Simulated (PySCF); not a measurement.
**C$_{5}$H$_{11}$N: density, localisation and related maps**

```xyz
17

N     2.7895   -0.0049    0.0282
C     1.4726   -0.5460    0.3259
C     0.4072    0.2072   -0.4714
C    -0.9692   -0.3625   -0.2298
C    -1.7647    0.0888    0.9580
C    -2.1848    0.4918   -0.4235
H     3.5040   -0.5069    0.5440
H     2.8355    0.9702    0.3068
H     1.2135   -0.5032    1.3981
H     1.4736   -1.5980    0.0256
H     0.4235    1.2611   -0.1847
H     0.6614    0.1465   -1.5315
H    -1.0578   -1.4064   -0.5067
H    -2.3629   -0.6356    1.4896
H    -1.3369    0.8475    1.5961
H    -3.0715    0.0423   -0.8439
H    -2.0401    1.5203   -0.7175
```

Geometry: GFN2-xTB.

Computed with PySCF, PBE0/pcSseg-1, SCF density, gas phase, non-relativistic.

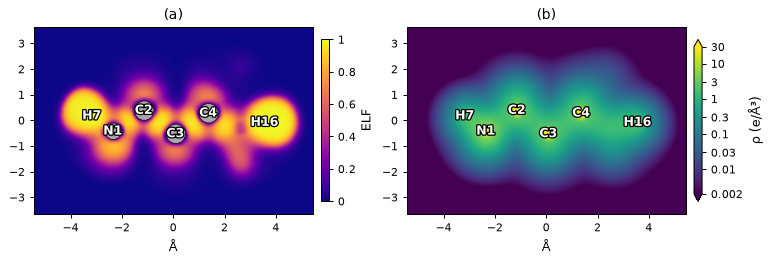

Figure 1. (a) ELF; (b) total electron density on the plane of atoms N1, C2 and C3. Grey discs cover the atomic cores in the ELF map.

Read the bonding off the picture.

Answer.
- Atoms in the plane: N, C and H.
- C–N (1.45 Å): ρ at the midpoint is about 1.9 e/Å³; the ELF peaks at about 0.95 between the atoms; a shared electron pair.
- C–C (1.51 Å): ρ is about 1.7 e/Å³ halfway; the ELF peaks at about 0.95 between the atoms: a covalent bond.
- N–H (1.01 Å): ρ at the midpoint is about 2.8 e/Å³; the ELF climbs to about 1 towards the hydrogen, as it does in any bond to H (a covalent bond by its length).

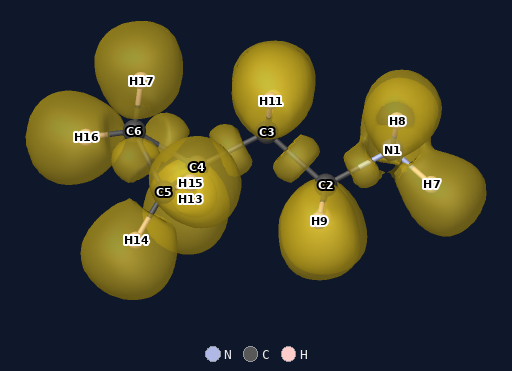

Figure 2. Isosurface of the ELF at 0.75 (yellow), seen at a tilt. Core shells and regions of very low density are left out.

Where are the electrons localised?

Answer. At this value the surface marks out five regions between bonded C–C atoms (shared pairs), nine regions around hydrogen nuclei and one joined region spread over several atoms (H, N), in which their bonds and any lone pairs are merged. Along the contacts the grid gives the following. C–C (1.50 Å): the ELF peaks at about 0.90 between the atoms; localised, covalent bonding.

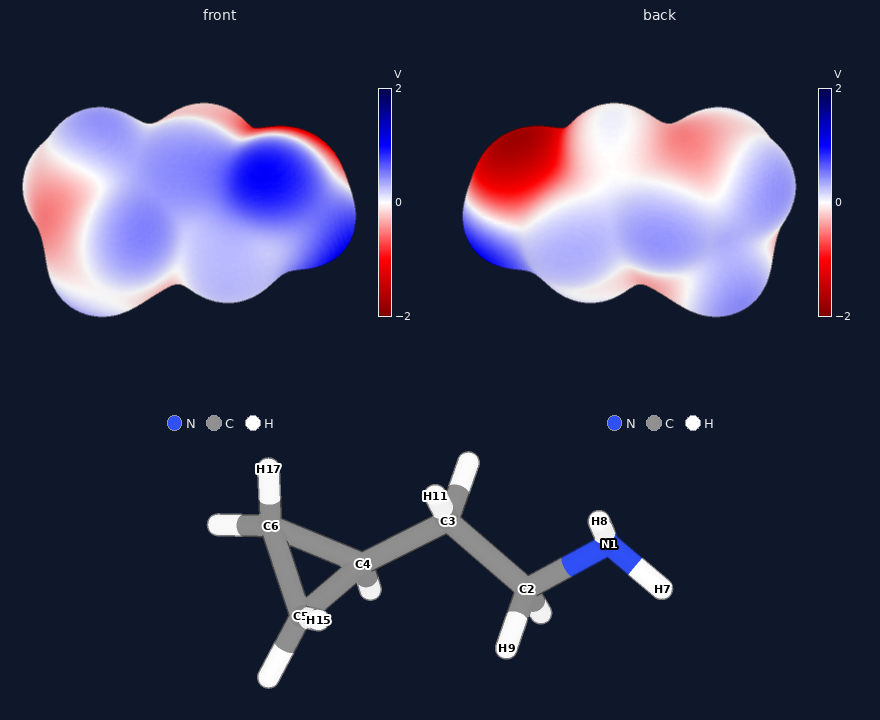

Figure 3. The electrostatic potential painted on the density surface at 0.001 e/bohr³, seen from the front and from behind; red is negative and blue positive. The bare structure is drawn below in the same view.

Where is the surface potential most negative and most positive?

Answer. The most negative region (about −1.7 V) lies over N1, the most positive (about +1.0 V) over H7 and H8. N1 is a likely acceptor of a hydrogen bond.

What dipole moment does the calculation give?

Answer. Its dipole moment is 1.27 D.

Timing: the PBE0/pcSseg-1 NMR shielding run behind this (17 atoms in its input) took 18 s on one thread of Arm Neoverse V2, with a peak memory of 0.72 GiB. The host was shared with other jobs.
